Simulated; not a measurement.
# What NaSbSe3 (model cell, started as cubic perovskite with Sb in the octahedra) distorts into, part 2 of 2

Which phase does NaSbSe3 (model cell, started as cubic perovskite with Sb in the octahedra) fall into along its unstable mode, and how much energy does it gain?

DFT r2SCAN, scalar-relativistic, plane waves, PAW; PAW set soft_1.

So far. Step 4 (The mode frozen in, largest atomic shift 0.6 Å): The run ends at a pressure of 0.40 GPa, with forces up to 0.34 eV/Å. Step 5 (Energy along the mode, all amplitudes (two of the runs …): The lowest of the steps tried is the last one, at 0.6 Å, 49.6 meV/atom below the parent; the bottom of the well need not coincide with a step.

The structure was built from a prototype and need not be the compound's stable phase.

## Step 6: Relaxing from the distorted cell

Starting from the lowest point found, all atoms and the cell are let go, so that strain and other modes of the same symmetry can join in.

The input, input.yaml:

```yaml
crystal:
  lattice:
    - [5.3266782176, 0.0, 0.0]
    - [0.0, 5.3266782176, 0.0]
    - [0.0, 0.0, 5.3266782176]
  atoms:
    - { symbol: Na, position: [-0.0650330558, 0.0650330558, 0.0650330558] }
    - { symbol: Sb, position: [0.4728175195, 0.5271824805, 0.5271824805] }
    - { symbol: Se, position: [0.5328631623, 0.4671368377, 0.004883309] }
    - { symbol: Se, position: [0.5328631623, 0.004883309, 0.4671368377] }
    - { symbol: Se, position: [-0.004883309, 0.4671368377, 0.4671368377] }
kpoints:
  mp_grid: { grid: [8, 8, 8] }
hamiltonian:
  xc: r2scan
  pseudopotentials: { kind: paw, paw: { folder: soft_1 } }
scf:
  occupations: { method: methfessel_paxton, width: 0.2 }
output:
  forces: true
  stress: true
  eigenvalues: true
relax:
  adjacent_minimum: "off"
  f_tol: 0.002
  max_steps: 120
  cell: { stress_tol: 0.03 }
```

Command:

```
dft run input.yaml --threads 8 --pin off --max-ram 16384MiB --backend cpu --events-out ev --progress --plain --runs-dir out
```

Numbers of over 12 decimals in the logs are rounded to 6 here.

What it wrote:

```text
[...]
Crystal: 5 atoms, lattice volume = 151.137 Å³
Basis set: ecut = 500 eV, 3887 PW (Γ), exchange–correlation on 160×160×160 points (64 copies of the dense FFT grid, shifted against one another)
Bands: 44, of which v1, the nominal top of the filled ones, is band 36 counted from 1 (35 counted from 0)
Symmetry: 6 space group operations
[...]
k-points: 65 of 512 (time reversal used)
[...]
SCF iter   1: F=—  HF=-24424.123813 eV  |F-HF|=—  |Δ(HF+E_count)|=         —  Δρ=4.27e-2  dr2=2.71e0  dr2_τ=9.21e-3  ethr=3.10e-3  ⟨swp⟩=7.3  Hψ=11471  notcnv=0  defer=5
[...]
SCF iter   8: F=-24423.188259 eV  HF=-24423.188259 eV  |F-HF|=9.43e-9  |Δ(HF+E_count)|=   1.32e-7  S|Δr|=    0.00e0  Δρ=2.49e-6  dr2=6.30e-9  dr2_τ=2.00e-10  ethr=1.11e-10  ⟨swp⟩=3.2  Hψ=10167  notcnv=0
SCF 1 converged in 8 iterations: F = -24423.188259 eV  dr2 = 6.30e-9
[...]
relax step   1: F+E_penalty+E_count = -24423.18825940 eV  Δ(F+E_penalty+E_count) = +0.000e0 eV  max|allowed force component| = 1.968e-1 eV/Å  Δτ_max = 0.0000 Å  P = +0.400 GPa  Ω = 151.137 Å³  (8 SCF iters, dr2 threshold 1.00e-7 eV, accepted)
Crystal: 5 atoms, lattice volume = 151.230 Å³
Basis set: ecut = 500 eV, 3839 PW (Γ), exchange–correlation on 160×160×160 points (64 copies of the dense FFT grid, shifted against one another)
[...]
SCF iter   7: F=-24423.246909 eV  HF=-24423.246909 eV  |F-HF|=1.99e-8  |Δ(HF+E_count)|=   4.51e-7  S|Δr|=    0.00e0  Δρ=3.78e-6  dr2=1.45e-8  dr2_τ=6.29e-10  ethr=6.94e-10  ⟨swp⟩=7.6  Hψ=13400  notcnv=0
SCF 2 converged in 7 iterations: F = -24423.246909 eV  dr2 = 1.45e-8
relax step   2: F+E_penalty+E_count = -24423.24690883 eV  Δ(F+E_penalty+E_count) = -5.865e-2 eV  max|allowed force component| = 1.990e-1 eV/Å  Δτ_max = 0.1324 Å  P = -0.097 GPa  Ω = 151.230 Å³  energy of the carried Pulay correction = -6.349e-6 eV  (7 SCF iters, dr2 threshold 5.00e-7 eV, accepted)
Crystal: 5 atoms, lattice volume = 151.653 Å³
[...]
SCF iter   6: F=-24423.262754 eV  HF=-24423.262754 eV  |F-HF|=3.53e-9  |Δ(HF+E_count)|=   1.00e-7  S|Δr|=    0.00e0  Δρ=4.53e-6  dr2=3.44e-8  dr2_τ=8.44e-10  ethr=6.94e-10  ⟨swp⟩=7.0  Hψ=12998  notcnv=0
SCF 3 converged in 6 iterations: F = -24423.262754 eV  dr2 = 3.44e-8
relax step   3: F+E_penalty+E_count = -24423.26275368 eV  Δ(F+E_penalty+E_count) = -1.584e-2 eV  max|allowed force component| = 1.229e-1 eV/Å  Δτ_max = 0.0219 Å  P = -0.050 GPa  Ω = 151.653 Å³  energy of the carried Pulay correction = -3.508e-5 eV  (6 SCF iters, dr2 threshold 5.00e-7 eV, accepted)
[...]
relax step   4: F+E_penalty+E_count = -24423.27608018 eV  Δ(F+E_penalty+E_count) = -1.333e-2 eV  max|allowed force component| = 1.175e-1 eV/Å  Δτ_max = 0.0640 Å  P = +0.620 GPa  Ω = 152.943 Å³  energy of the carried Pulay correction = -1.221e-4 eV  (7 SCF iters, dr2 threshold 5.00e-7 eV, accepted)
[...]
relax step   5: F+E_penalty+E_count = -24423.28085056 eV  Δ(F+E_penalty+E_count) = -4.770e-3 eV  max|allowed force component| = 1.556e-2 eV/Å  Δτ_max = 0.0079 Å  P = -0.166 GPa  Ω = 155.264 Å³  energy of the carried Pulay correction = -2.768e-4 eV  (5 SCF iters, dr2 threshold 5.00e-7 eV, accepted)
[...]
relax step   6: F+E_penalty+E_count = -24423.28168070 eV  Δ(F+E_penalty+E_count) = -8.301e-4 eV  max|allowed force component| = 9.204e-3 eV/Å  Δτ_max = 0.0065 Å  P = -0.015 GPa  Ω = 155.009 Å³  energy of the carried Pulay correction = -2.599e-4 eV  (4 SCF iters, dr2 threshold 1.45e-7 eV, accepted)
[...]
relax step   7: F+E_penalty+E_count = -24423.28186181 eV  Δ(F+E_penalty+E_count) = -1.811e-4 eV  max|allowed force component| = 5.689e-3 eV/Å  Δτ_max = 0.0085 Å  P = +0.013 GPa  Ω = 155.151 Å³  energy of the carried Pulay correction = -2.694e-4 eV  (6 SCF iters, dr2 threshold 5.29e-9 eV, accepted)
[...]
relax step   8: F+E_penalty+E_count = -24423.28190344 eV  Δ(F+E_penalty+E_count) = -4.163e-5 eV  max|allowed force component| = 2.555e-3 eV/Å  Δτ_max = 0.0051 Å  P = +0.006 GPa  Ω = 155.256 Å³  energy of the carried Pulay correction = -2.763e-4 eV  (6 SCF iters, dr2 threshold 2.02e-9 eV, accepted)
[...]
relax step   9: F+E_penalty+E_count = -24423.28191301 eV  Δ(F+E_penalty+E_count) = -9.576e-6 eV  max|allowed force component| = 4.285e-4 eV/Å  Δτ_max = 0.0029 Å  P = +0.001 GPa  Ω = 155.296 Å³  energy of the carried Pulay correction = -2.789e-4 eV  (6 SCF iters, dr2 threshold 4.08e-10 eV, accepted)
[...]
SCF iter   8: F=-24423.282423 eV  HF=-24423.282423 eV  |F-HF|=2.18e-11  |Δ(HF+E_count)|=  7.28e-12  S|Δr|=    0.00e0  Δρ=4.66e-8  dr2=7.56e-12  dr2_τ=9.07e-14  ethr=1.00e-12  ⟨swp⟩=5.0  Hψ=13525  notcnv=0
SCF 10 converged in 8 iterations: F = -24423.282423 eV  dr2 = 7.56e-12
relax step  10: F+E_penalty+E_count = -24423.28242270 eV  Δ(F+E_penalty+E_count) = -5.097e-4 eV  max|allowed force component| = 4.637e-4 eV/Å  Δτ_max = 0.0000 Å  P = +0.003 GPa  Ω = 155.296 Å³  stress off target by 7.38e-3 GPa  SCF on the basis re-selected at this cell (its energy is not comparable with the rows above)  (8 SCF iters)
basis re-selected at this cell: Δ(F+E_penalty+E_count) = -5.097e-4 eV, ΔP = +0.002 GPa vs the last step (what re-selecting the basis moved, of the pressure what is left beyond the Pulay correction that the steps carried, after the strain that the cell walked since its last selection, with what the two solves' SCF thresholds leave and, on support functions, any second-order correction that the steps lacked; it is no m [...]
SCF converged after 8 iterations
[...]
Free energy (F): -24423.282423 eV
[...]
Internal energy: -24423.286480 eV  (E = F + TS)
E sigma→0 (E₀):  -24423.283437 eV
Entropy (-TS):   0.004058 eV (0.812 meV/atom)
Fermi energy:    4.490650 eV
[...]
--- Forces (eV/Å), atoms counted from 1 ---
  atom   1  Na    -0.00014772     0.00014772     0.00014772
  atom   2  Sb    -0.00040214     0.00040214     0.00040214
  atom   3  Se     0.00001148    -0.00001148    -0.00044787
  atom   4  Se     0.00001148    -0.00044787    -0.00001148
  atom   5  Se     0.00044787    -0.00001148    -0.00001148
  max |Σ_I F_I| component: 7.90e-5 eV/Å
--- Stress (GPa, compression-positive) ---
        0.002779      -0.002301      -0.002301
       -0.002301       0.002779       0.002301
       -0.002301       0.002301       0.002779
  P = ⅓ Tr σ = 0.0028 GPa (0.028 kbar)
--- Band table (eV; the first three rows and the last of 65) ---
  k-point 0: bands = [... 32 lower, 3.4587, 3.6496, 3.9196, 3.9196, 4.2210, 7.3337, 7.6447, 9.5452, ... 4 higher]
  k-point 1: bands = [... 32 lower, 3.4032, 3.6084, 3.8404, 3.8821, 4.1804, 7.5429, 7.8525, 9.5328, ... 4 higher]
  k-point 2: bands = [... 32 lower, 3.2462, 3.6109, 3.6400, 3.9188, 4.1357, 8.0056, 8.3389, 9.3245, ... 4 higher]
  k-point 64: bands = [... 32 lower, 3.0240, 4.6529, 4.6529, 4.9905, 5.5297, 6.9344, 7.0506, 7.0506, ... 4 higher]
--- Relaxed structure (9 steps of the walk, 9 accepted, 1 SCFs on fresh bases) ---
  F+E_penalty+E_count = -24423.28242270 eV   max|allowed force component| = 4.637e-4 eV/Å   (the final SCF, on the basis selected at the relaxed cell)
  cell:  # Å, volume = 155.2960 Å³
    - [5.379277, -0.151232, -0.151232]
    - [-0.151232, 5.379277, 0.151232]
    - [-0.151232, 0.151232, 5.379277]
  atoms:
    - { symbol: Na, position: [-0.061418, 0.061418, 0.061418] }
    - { symbol: Sb, position: [0.450515, 0.549485, 0.549485] }
    - { symbol: Se, position: [0.544376, 0.455624, 0.00922139] }
    - { symbol: Se, position: [0.544376, 0.00922139, 0.455624] }
    - { symbol: Se, position: [-0.00922139, 0.455624, 0.455624] }
```

Run time: 1.7 min. Hardware: 8 threads of Arm Neoverse V2, shared host; peak memory 1.1 GiB; 13 min of CPU time.

Step by step:

```tsv
step	energy less that of the first step (eV)	largest force component (eV/Å)	pressure (GPa)	volume (Å³)
1	0.0000	0.1968	0.40	151.14
2	-0.0587	0.1990	-0.10	151.23
3	-0.0745	0.1229	-0.05	151.65
4	-0.0878	0.1175	0.62	152.94
5	-0.0926	0.0156	-0.17	155.26
6	-0.0934	0.0092	-0.02	155.01
7	-0.0936	0.0057	0.01	155.15
8	-0.0936	0.0026	0.01	155.26
9	-0.0937	0.0004	0.00	155.30
10*	-0.0942	0.0005	0.00	155.30
```

Relaxation steps marked * repeat the geometry before them on a plane-wave basis chosen anew for their cell, so energy and pressure can jump there.

The run keeps the 6 symmetry operations that it works with, so distortions that break them were not tested.

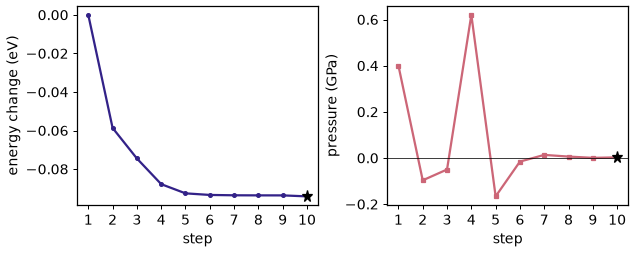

Energy and pressure along the relaxation. Stars mark steps on a basis chosen anew.

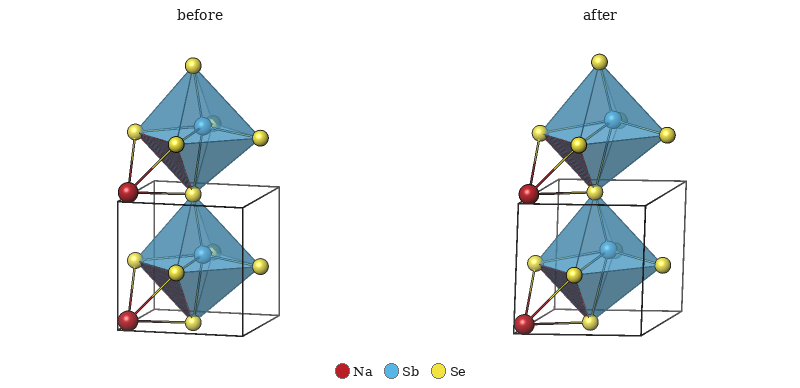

Before and after, at one scale.

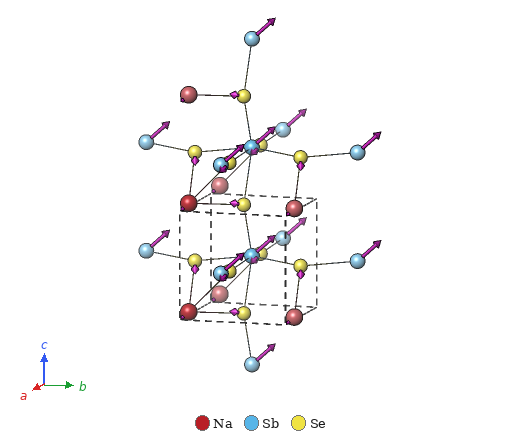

Displacements in the relaxation, exaggerated, measured against the changing cell; the longest in the cell stands for 0.22 Å. 1×1×2 cells are drawn. Some periodic images of atoms are drawn too.

```tsv
conventional cell, symmetrised	before	after	change
a (Å)	7.533	7.394	-1.9 %
b (Å)	7.533	7.394	-1.9 %
c (Å)	9.226	9.841	+6.7 %
volume (Å³/atom)	30.23	31.06	+2.8 %
```

The atoms that moved most (Å, as changes of fractional coordinates times the final cell):

```tsv
atom	dx	dy	dz	length
Sb2	-0.127	0.127	0.127	0.219
Se3	0.063	-0.063	0.020	0.091
Se5	-0.020	-0.063	-0.063	0.091
Se4	0.063	0.020	-0.063	0.091
Na1	0.021	-0.021	-0.021	0.036
```

The relaxed structure:

```xyz
5
Lattice="5.3793 -0.1512 -0.1512 -0.1512 5.3793 0.1512 -0.1512 0.1512 5.3793" Properties=species:S:1:pos:R:3 pbc="T T T"
Na   -0.3490    0.3490    0.3490
Sb    2.2572    2.9708    2.9708
Se    2.8581    2.3700    0.0362
Se    2.8581    0.0362    2.3700
Se   -0.1874    2.5212    2.5212
```

Numbers from this step:

| Item | Value |
| --- | --- |
| pressure | 0.002779 GPa |
| volume per atom | 31.06 Å³ |

The distorted start has space group R3m; the relaxation ends in R3m.

## Step 7: The new phase in its own primitive cell

The relaxed structure is symmetrised, reduced to its primitive cell and relaxed tightly, as its phonons need.

input.yaml, the sections that differ from step 6:

```yaml
crystal:
  lattice:
    - [3.6967865789, 2.1343407265, 3.2803544935]
    - [-3.6967865789, 2.1343407265, 3.2803544935]
    - [0.0, -4.2686814529, 3.2803544935]
  atoms:
    - { symbol: Na, position: [0.9385816682, 0.9385816682, 0.9385816682] }
    - { symbol: Sb, position: [0.4505145248, 0.4505145248, 0.4505145248] }
    - { symbol: Se, position: [0.5443763358, 0.9907786147, 0.5443763358] }
    - { symbol: Se, position: [0.9907786147, 0.5443763358, 0.5443763358] }
    - { symbol: Se, position: [0.5443763358, 0.5443763358, 0.9907786147] }
kpoints:
  mp_grid: { grid: [9, 9, 9] }
relax:
  adjacent_minimum: "off"
  f_tol: 0.001
  max_steps: 60
  cell: { stress_tol: 0.01 }
# hamiltonian, scf, output: as in step 6
```

What it wrote:

```text
[...]
Crystal: 5 atoms, lattice volume = 155.296 Å³
Basis set: ecut = 500 eV, 3983 PW (Γ), exchange–correlation on 160×160×160 points (64 copies of the dense FFT grid, shifted against one another)
Bands: 44, of which v1, the nominal top of the filled ones, is band 36 counted from 1 (35 counted from 0)
Symmetry: 6 space group operations
[...]
cell:  # Å, volume = 155.3464 Å³
    - [3.696036, 2.133908, 3.282753]
    - [-3.696036, 2.133908, 3.282753]
    - [0, -4.267815, 3.282753]
  atoms:
    - { symbol: Na, position: [0.938334, 0.938334, 0.938334] }
    - { symbol: Sb, position: [0.450943, 0.450943, 0.450943] }
    - { symbol: Se, position: [0.544225, 0.990900, 0.544225] }
    - { symbol: Se, position: [0.990900, 0.544225, 0.544225] }
    - { symbol: Se, position: [0.544225, 0.544225, 0.990900] }
[key lines of the parts left out:]
SCF converged after 6 iterations
Free energy (F): -24423.284794 eV
Fermi energy:    4.480343 eV
P = ⅓ Tr σ = 0.0002 GPa (0.002 kbar)
```

The job ended after 66 s (8 threads; peak memory 1.2 GiB).

Little changed from the start: no atom moved by 0.005 Å and no cell edge by 0.1 %.

This step gave:

```
pressure        : 1.68e-4 GPa
volume per atom : 31.07 Å³
```

The largest force component left is 0.26 meV/Å and the pressure is 0.000 GPa, within the tolerances set. The cell now holds 31.07 Å³/atom.

## Step 8: Modes of the new phase, k-mesh 9×9×9

A relaxed structure may still be a saddle point, so its zone-centre modes are computed. No field response is asked, since the mesh shows no gap.

input.yaml, the sections that differ from step 7:

```yaml
crystal:
  lattice:
    - [3.6960363385, 2.133907575, 3.2827529055]
    - [-3.6960363385, 2.133907575, 3.2827529055]
    - [0.0, -4.2678151499, 3.2827529055]
  atoms:
    - { symbol: Na, position: [0.9383343214, 0.9383343214, 0.9383343214] }
    - { symbol: Sb, position: [0.4509429602, 0.4509429602, 0.4509429602] }
    - { symbol: Se, position: [0.5442252704, 0.9908996569, 0.5442252704] }
    - { symbol: Se, position: [0.9908996569, 0.5442252704, 0.5442252704] }
    - { symbol: Se, position: [0.5442252704, 0.5442252704, 0.9908996569] }
output:
  eigenvalues: true
phonons:
  method: dfpt
# kpoints, hamiltonian, scf: as in step 7
# relax: removed
```

What it wrote:

```text
[...]
Crystal: 5 atoms, lattice volume = 155.346 Å³
Basis set: ecut = 500 eV, 3995 PW (Γ), exchange–correlation on 320×320×320 points (512 copies of the dense FFT grid, shifted against one another)
Bands: 44, of which v1, the nominal top of the filled ones, is band 36 counted from 1 (35 counted from 0)
Symmetry: 6 space group operations
k-points: 365 of 729 (irreducible under 1 space group operation, time reversal used)
[...]
SCF iter   1: F=—  HF=-24424.201580 eV  |F-HF|=—  |Δ(HF+E_count)|=         —  Δρ=4.25e-2  dr2=2.65e0  dr2_τ=1.02e-2  ethr=3.10e-3  ⟨swp⟩=7.2  Hψ=63472  notcnv=0
[...]
SCF iter  11: F=-24423.284796 eV  HF=-24423.284796 eV  |F-HF|=7.28e-12  |Δ(HF+E_count)|=  1.02e-10  S|Δr|=    0.00e0  Δρ=5.83e-8  dr2=3.81e-12  dr2_τ=2.39e-13  ethr=1.00e-12  ⟨swp⟩=15.6  Hψ=94264  notcnv=0
SCF 1 converged in 11 iterations: F = -24423.284796 eV  dr2 = 3.81e-12
[...]
SCF converged after 11 iterations
[...]
Free energy (F): -24423.284796 eV
[...]
Internal energy: -24423.286908 eV  (E = F + TS)
E sigma→0 (E₀):  -24423.285324 eV
Entropy (-TS):   0.002112 eV (0.422 meV/atom)
Fermi energy:    4.480340 eV
[...]
--- Band table (eV; the first three rows and the last of 365) ---
  k-point 0: bands = [... 32 lower, 3.4529, 3.6403, 3.9176, 3.9176, 4.2171, 7.3533, 7.6403, 9.5474, ... 4 higher]
  k-point 1: bands = [... 32 lower, 3.4088, 3.6027, 3.8558, 3.8841, 4.1828, 7.5198, 7.8074, 9.5392, ... 4 higher]
  k-point 2: bands = [... 32 lower, 3.2824, 3.5992, 3.6868, 3.8784, 4.1385, 7.9168, 8.2147, 9.4071, ... 4 higher]
  k-point 364: bands = [... 32 lower, 2.7349, 3.4400, 3.7163, 4.1908, 4.7009, 7.8476, 8.6197, 9.6443, ... 4 higher]
[...]
k mesh reduced under 1 symmetry operation, with k and −k counted as one. Each operation leaves every solved perturbation unchanged. A smaller set is not considered because the functional reads the kinetic-energy density
  ASR residual: 4.941e-5 → 0.000e0 eV/Å²; symmetrization residual: 1.737e-5 eV/Å²
  ASR residual per site (eV/Å²): 4.94e-5 3.16e-5 1.71e-5 1.71e-5 1.71e-5
[...]
```

The job ended after 18 min (8 threads; peak memory 13 GiB; 2.4 h of CPU time).

Numbers from this step:

| Quantity | Value |
| --- | --- |
| sum-rule residual before enforcement | 4.94e-5 eV/Å² |
| point group | 3m |
| highest optical mode at the zone centre (no LO-TO term) | 174.1 cm⁻¹ |
| lowest optical zone-centre mode | -72.59 cm⁻¹ |

Patterns of degenerate modes are one choice out of their space. The modes at Γ (shares of kinetic energy by element, %) (negative means imaginary):

```tsv
mode	frequency (cm⁻¹)	symmetry	Na %	Sb %	Se %
1	-72.6	A2	0	0	100
2	-48.7	E	55	2	44
3	-48.7	E	55	2	44
4	0.0	acoustic	6	32	62
5	0.0	acoustic	6	32	62
6	0.0	acoustic	6	32	62
7	50.0	E	17	29	54
8	50.0	E	17	29	54
9	75.7	A1	13	58	28
10	81.3	E	23	1	77
11	81.3	E	23	1	77
12	125.0	A1	79	4	17
13	160.7	A1	2	6	92
14	174.1	E	0	37	63
15	174.1	E	0	37	63
```

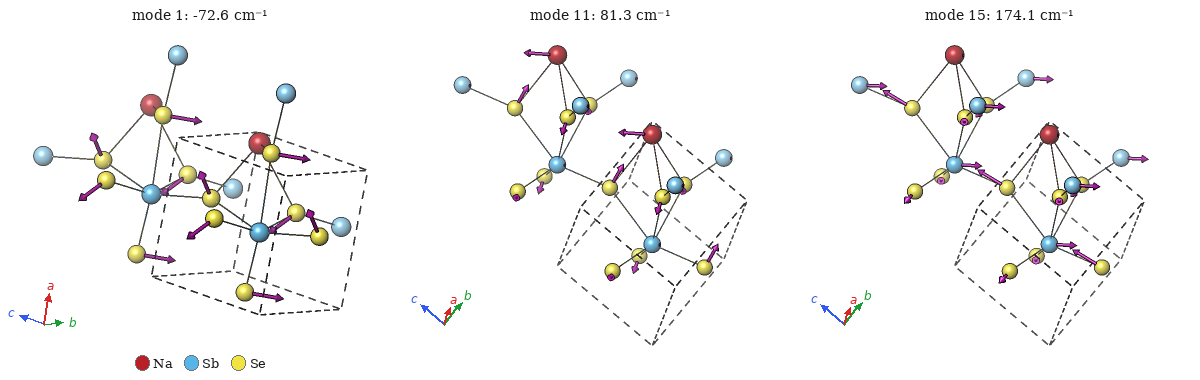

Displacement patterns of modes 1, 11 and 15 at Γ; arrows are exaggerated. 1×1×2 cells are drawn. Some periodic images of atoms are drawn too.

Before it was imposed, the acoustic sum rule was missed by 4.9e-5 eV/Å². Small misses are needed for a sound result but don't prove that mesh and cutoff are converged. The lowest optical mode is imaginary, 72.6i cm⁻¹, so the energy falls along it.

## Step 9: Summary of results

| Property | Result |
| --- | --- |
| unstable mode of the parent | q = (0, 0, 0), 86i cm⁻¹ |
| depth at the lowest point sampled | 49.6 meV/atom |
| largest atomic shift at that point | 0.6 Å |
| space group reached (within 0.01 Å) | R3m |
| energy gained over the parent (first relaxation, on the mesh of the frozen mode) | 68.4 meV/atom |
| volume per atom, phase reached | 31.1 Å³ |
| lowest optical zone-centre mode, phase reached | -72.6 cm⁻¹ |
| highest optical mode at the zone centre (no LO-TO term), phase reached | 174 cm⁻¹ |

Along this mode the structure falls into R3m, 68.4 meV/atom below the parent. At the parent's cell the well is 49.60 meV/atom deep on the steps tried, with its lowest point at a shift of 0.6 Å. That is the last step tried, so the steps alone don't bracket the bottom of the well. Relaxing atoms and cell changes the gain by +18.80 meV/atom against the lowest step (energies at zero smearing). The new phase still has an imaginary mode at the zone centre of its cell, so it is a saddle point on the way to a lower structure. Of the 4 patterns followed to their end from this parent, this one ends 178 meV/atom above the lowest, Amm2. Each path keeps the symmetry of its pattern, so a lower phase may lie along a pattern not tried. With no gap, or one that is small against the smearing, the frequencies hang on the k mesh and the smearing, most of all near Kohn anomalies. Spin-orbit coupling is left out, which can matter for the heavy elements here. The starting cell was built on a prototype and not taken from a measurement, so the phase need not exist.

[Logs are printed without paths, hosts, clocks, repeated set-up lines and the standing remarks that a program may print on its own settings, such as how far it seeks lower states.]

[Hosts, paths, dates, database ids (printed as entryN), source tags and the programs' standing remarks are cut or masked in the printed files.]
